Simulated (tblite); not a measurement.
# C7H13NSi: the cost of one run

The runs use tblite 0.8.0 and PySCF 2.14.0, with density-fitted response routines of our own; the level of theory stands in each step. All values are computed, except where a source is named. Atoms are numbered from 0 throughout.

### Step 1. The starting structure

22 atoms, charge 0, multiplicity 1; geometry from: force field or distance geometry start.

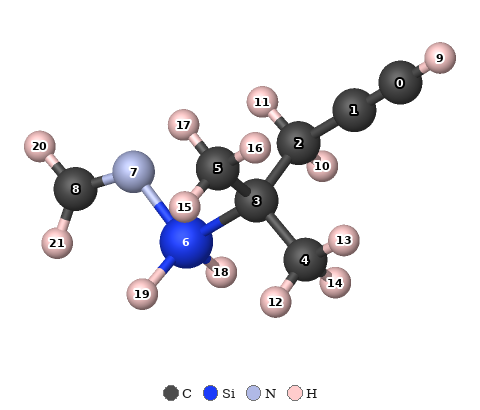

The starting geometry (carbon dark grey, silicon blue, nitrogen light blue, hydrogen pink), atoms numbered.

### Step 2. Geometry optimisation with GFN2-xTB

The job: settings as JSON, then the geometry in Å.

```
{"job": {"kind": "relax", "xc": "GFN2-xTB", "basis": "xTB"}, "charge": 0, "multiplicity": 1}
C      3.481900     1.363700     0.475500
C      2.316300     1.269800     0.143300
C      0.914000     1.150100    -0.241400
C      0.358000    -0.297100    -0.222100
C      1.176900    -1.222500    -1.150300
C      0.412400    -0.885300     1.218200
Si    -1.519900    -0.275500    -0.840400
N     -2.360600     0.777000     0.265800
C     -3.647200     0.715100     0.221800
H      4.490600     1.456000     0.770000
H      0.795400     1.571800    -1.255900
H      0.306600     1.792400     0.420600
H      0.752200    -2.231500    -1.188500
H      2.220500    -1.320100    -0.825000
H      1.191900    -0.819400    -2.179300
H     -0.032800    -1.883600     1.279500
H      1.451500    -0.974300     1.577100
H     -0.121000    -0.254200     1.934200
H     -1.605900     0.282800    -2.200100
H     -2.106900    -1.634600    -0.758300
H     -4.240000     1.371000     0.901100
H     -4.244300     0.067900    -0.447300
```

On the command line:

```console
$ OMP_NUM_THREADS=1 python probes_run.py task.json out
```

The driver reads the jobs from task.json and runs them one after another.

Q: Estimate the wall time and peak memory of this first job on 1 thread of Arm Neoverse N1, shared host.

About 1.9 s, with a peak of 0.18 GiB.
